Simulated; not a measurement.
Two G0W0 runs on Hf2CO2 (MXene monolayer).

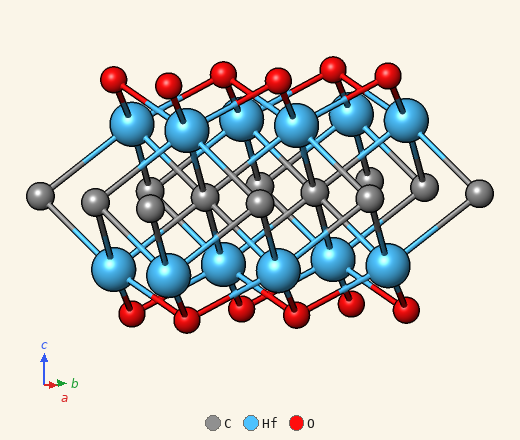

The structure (carbon grey, hafnium blue, oxygen red). 2×3×1 cells are drawn. Some periodic images of atoms are drawn too.

The cell holds 5 atoms: 1 C, 2 Hf and 2 O. Its edges and angles: a = 3.261 Å, b = 3.261 Å, c = 32.500 Å, α = 90.0°, β = 90.0°, γ = 120.0°. Vacuum lies along c.

```xyz
5
Lattice="3.2608 0.0000 0.0000 -1.6304 2.8239 0.0000 0.0000 0.0000 32.5000" Properties=species:S:1:pos:R:3
C     0.0000    0.0000   16.2500
Hf    0.0000    1.8826   17.6261
Hf    1.6304    0.9413   14.8739
O     1.6304    0.9413   18.5650
O     0.0000    1.8826   13.9350
```

The structure was relaxed with PBE-D3(BJ). The runs that relaxed it are not among those shown. Spin-orbit coupling is left out unless a run names it.

The first (start PBE, 6×6×1 mesh, 240 empty bands, screening to 50 eV, PAW set soft_1 files; 8 threads of Arm Neoverse V1, shared host) gave, on its mesh: starting gap 0.96 eV, G0W0 gap 1.74 eV, mean of 1 + 4πα/V (set by the cell height) 2.72, 40 s.

The second gave: starting gap 0.96 eV, G0W0 gap 1.69 eV, mean of 1 + 4πα/V (set by the cell height) 2.73, 17 s.

Question: What was changed in the input? Choose among start, files, mesh, bands and cutoff, frequency model or another key.

Changed: empty bands from 240 to 100 and screening cutoff (eV) from 50.0 to 28. The starting gap stayed, which rules out the functional and points to the GW step. Other changes could give like numbers; this is the one that was made.

Limits: not at the basis limit; coarse mesh for a sheet; no spin-orbit coupling.

[Paths, hosts, dates, memory and timing lines, banners, echoed tables and standing remarks are left out of the program output.]

[Logs are printed without paths, hosts, clocks, repeated set-up lines and the standing remarks that a program may print on its own settings, such as how far it seeks lower states.]

[Runs of the session that timed out or met a known fault of the program may be left out.]

[Cells called generated may have been cut or substituted from an entry of the Crystallography Open Database or the Materials Project.]

[Hosts, paths, dates, database ids (printed as entryN), source tags and the programs' standing remarks are cut or masked in the printed files.]
